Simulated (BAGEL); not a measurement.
# B3LYP/6-311+G(d,p) (density fitting with qzvpp-jkfit) run of SiH4O3 (SMILES O[SiH](O)O)

What is the energy change on altering one bond length of SiH4O3 at B3LYP/6-311+G** (density fitting with qzvpp-jkfit)? 

Program for the calculation: BAGEL 1.2.2.

3 further runs of the same task are left out: 1 that didn't finish, 2 set aside as unsound or not needed.

## (1) Starting point

SiH4O3 has 8 atoms, charge 0, and is taken as a singlet. SMILES: `O[SiH](O)O`. The coordinates come from a PBE0-D4/def2-TZVP relaxation. This is one conformer, not always the lowest.

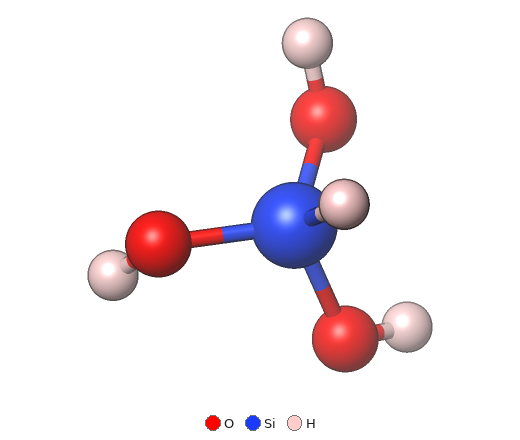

The structure, seen from a chosen angle (oxygen red, silicon blue, hydrogen pink).

## (2) A single-point energy at B3LYP/6-311+G(d,p) (density fitting with qzvpp-jkfit)

Input file input.json:

```json
{ "bagel": [

{
  "title": "molecule",
  "basis": "6-311+gss.json",
  "df_basis": "qzvpp-jkfit",
  "angstrom": true,
  "geometry": [
    { "atom": "O", "xyz": [    0.057900,    1.618800,   -0.225000 ] },
    { "atom": "Si", "xyz": [   -0.171600,    0.082600,    0.269200 ] },
    { "atom": "O", "xyz": [    1.169300,   -0.861100,    0.196500 ] },
    { "atom": "O", "xyz": [   -1.250800,   -0.639700,   -0.721300 ] },
    { "atom": "H", "xyz": [    0.176800,    1.769800,   -1.164500 ] },
    { "atom": "H", "xyz": [   -0.642800,    0.209400,    1.662000 ] },
    { "atom": "H", "xyz": [    1.894900,   -0.655000,    0.786800 ] },
    { "atom": "H", "xyz": [   -1.141700,   -1.581700,   -0.859700 ] }
  ]
},
{
  "title": "ks",
  "xc_func": "b3lyp"
},
{
  "title": "print",
  "file": "orbitals.molden",
  "orbitals": true
}

]}
```

The basis set 6-311+G** is read from a file made from the Basis Set Exchange's data (not shown).

Launch:

```console
$ BAGEL_NUM_THREADS=1 BAGEL input.json > input.out
```

Log:

```text
* using 1 threads per process

  ===============================================================
  ===============================================================

  *** Geometry ***

  { "atom" : "O", "xyz" : [      0.109415,      3.059089,     -0.425188 ] },
  { "atom" : "Si", "xyz" : [     -0.324277,      0.156091,      0.508714 ] },
  { "atom" : "O", "xyz" : [      2.209657,     -1.627243,      0.371331 ] },
  { "atom" : "O", "xyz" : [     -2.363669,     -1.208858,     -1.363059 ] },
  { "atom" : "H", "xyz" : [      0.334104,      3.344437,     -2.200586 ] },
  { "atom" : "H", "xyz" : [     -1.214716,      0.395709,      3.140725 ] },
  { "atom" : "H", "xyz" : [      3.580842,     -1.237771,      1.486837 ] },
  { "atom" : "H", "xyz" : [     -2.157500,     -2.988980,     -1.624598 ] },

  Number of auxiliary basis functions:      431

  Since a DF basis is specified, we compute 2- and 3-index integrals:
    o Being stored without compression. Storage requirement is 0.050 GB

  Number of basis functions:      120
  Number of electrons      :       42

    * METHOD: MOLECULE                             0.37

  *** Kohn-Sham DFT ***

    * Removing 14519 points whose weight is below 1.00e-10
    * Grid points: 104729

  === Nuclear Repulsion ===
   189.2501223718

       - DIIS with orbital gradients will be used.

  === KS iteration (b3lyp / 6-311+gss.json) ===
      0       -423.97093028          0.29037711           0.70
      1       -375.74692543          0.19660000           0.68
      2       -436.62491514          0.23979619           0.68
      3       -502.89085074          0.16227010           0.68
      4       -512.39137411          0.09168202           0.68
      5       -516.25447817          0.05088588           0.68
      6       -516.97237759          0.04419637           0.68
      7       -517.72963420          0.01420757           0.68
      8       -517.81886590          0.00302855           0.68
      9       -517.82012908          0.00232534           0.68
     10       -517.82198028          0.00033373           0.68
     11       -517.82201905          0.00002544           0.68
     12       -517.82201934          0.00000691           0.68
     13       -517.82201933          0.00000842           0.68
     14       -517.82201936          0.00000043           0.68
     15       -517.82201936          0.00000015           0.68
     16       -517.82201936          0.00000005           0.69
     17       -517.82201936          0.00000003           0.69
     18       -517.82201936          0.00000001           0.69
    * SCF iteration converged.

    * Permanent dipole moment:
           (   -0.554011,     0.364923,     0.005452) a.u.

    * METHOD: KS                                  13.95

    * METHOD: PRINT                                0.07

  ===============================================================
```

It took 15 s on 1 thread of Arm Neoverse N1, shared host; peak memory 0.57 GiB.

## (3) The distorted shape

Input file dft.json:

```json
{ "bagel": [

{
  "title": "molecule",
  "basis": "6-311+gss.json",
  "df_basis": "qzvpp-jkfit",
  "angstrom": true,
  "geometry": [
    { "atom": "O", "xyz": [   -0.050942,    1.587884,   -0.313547 ] },
    { "atom": "Si", "xyz": [   -0.280442,    0.051684,    0.180653 ] },
    { "atom": "O", "xyz": [    1.060458,   -0.892016,    0.107953 ] },
    { "atom": "O", "xyz": [   -1.359642,   -0.670616,   -0.809847 ] },
    { "atom": "H", "xyz": [    0.067958,    1.738884,   -1.253047 ] },
    { "atom": "H", "xyz": [   -0.751642,    0.178484,    1.573453 ] },
    { "atom": "H", "xyz": [    1.894900,   -0.655000,    0.786800 ] },
    { "atom": "H", "xyz": [   -1.250542,   -1.612616,   -0.948247 ] }
  ]
},
{
  "title": "ks",
  "xc_func": "b3lyp"
},
{
  "title": "print",
  "file": "orbitals.molden",
  "orbitals": true
}

]}
```

The basis set 6-311+G** is read from a file made from the Basis Set Exchange's data (not shown).

Launch:

```console
$ BAGEL_NUM_THREADS=1 BAGEL dft.json > dft.out
```

Log:

```text
* using 1 threads per process

  ===============================================================
  ===============================================================

  *** Geometry ***

  { "atom" : "O", "xyz" : [     -0.096266,      3.000666,     -0.592518 ] },
  { "atom" : "Si", "xyz" : [     -0.529959,      0.097669,      0.341385 ] },
  { "atom" : "O", "xyz" : [      2.003975,     -1.685666,      0.204002 ] },
  { "atom" : "O", "xyz" : [     -2.569351,     -1.267281,     -1.530389 ] },
  { "atom" : "H", "xyz" : [      0.128422,      3.286015,     -2.367916 ] },
  { "atom" : "H", "xyz" : [     -1.420398,      0.337286,      2.973395 ] },
  { "atom" : "H", "xyz" : [      3.580842,     -1.237771,      1.486837 ] },
  { "atom" : "H", "xyz" : [     -2.363182,     -3.047403,     -1.791927 ] },

  Number of auxiliary basis functions:      431

  Since a DF basis is specified, we compute 2- and 3-index integrals:
    o Being stored without compression. Storage requirement is 0.050 GB

  Number of basis functions:      120
  Number of electrons      :       42

    * METHOD: MOLECULE                             0.38

  *** Kohn-Sham DFT ***

    * Removing 14344 points whose weight is below 1.00e-10
    * Grid points: 104904

  === Nuclear Repulsion ===
   188.4277999016

       - DIIS with orbital gradients will be used.

  === KS iteration (b3lyp / 6-311+gss.json) ===
      0       -423.96682207          0.28910396           0.70
      1       -375.25337370          0.19394834           0.69
      2       -436.89352086          0.23977433           0.69
      3       -502.58632629          0.16183856           0.69
      4       -512.20735928          0.09229172           0.69
      5       -516.15908283          0.05163838           0.69
      6       -517.16525116          0.03785456           0.69
      7       -517.67700027          0.01744936           0.69
      8       -517.80631976          0.00212876           0.69
      9       -517.80712413          0.00142311           0.69
     10       -517.80778951          0.00041485           0.68
     11       -517.80785122          0.00003143           0.69
     12       -517.80785164          0.00000571           0.69
     13       -517.80785165          0.00000240           0.69
     14       -517.80785166          0.00000042           0.69
     15       -517.80785166          0.00000017           0.69
     16       -517.80785166          0.00000004           0.69
     17       -517.80785166          0.00000002           0.69
     18       -517.80785166          0.00000000           0.69
    * SCF iteration converged.

    * Permanent dipole moment:
           (   -0.607213,     0.364560,    -0.027539) a.u.

    * METHOD: KS                                  14.06

    * METHOD: PRINT                                0.06

  ===============================================================
```

It took 15 s on 1 thread of Arm Neoverse N1, shared host; peak memory 0.57 GiB.

## (4) What came out

At B3LYP/6-311+G** (density fitting with qzvpp-jkfit):

| quantity | value |
| --- | --- |
| first shape: total energy | -517.82202 Eh |
| first shape: dipole moment | 1.69 D |
| first shape: HOMO energy | -8.95 eV |
| first shape: LUMO energy | -0.43 eV |
| first shape: HOMO–LUMO gap | 8.52 eV |
| distorted shape: total energy | -517.80785 Eh |
| distorted shape: dipole moment | 1.80 D |
| distorted shape: HOMO energy | -8.90 eV |
| distorted shape: LUMO energy | -0.78 eV |
| distorted shape: HOMO–LUMO gap | 8.12 eV |
| energy change with the O3–H7 bond stretched from 0.958 to 1.102 Å | 0.386 eV |

**Reading.** With the O3–H7 bond stretched from 0.958 to 1.102 Å the energy rises by 0.39 eV (8.9 kcal/mol). The first shape isn't relaxed at this level, so the change isn't measured from a minimum.
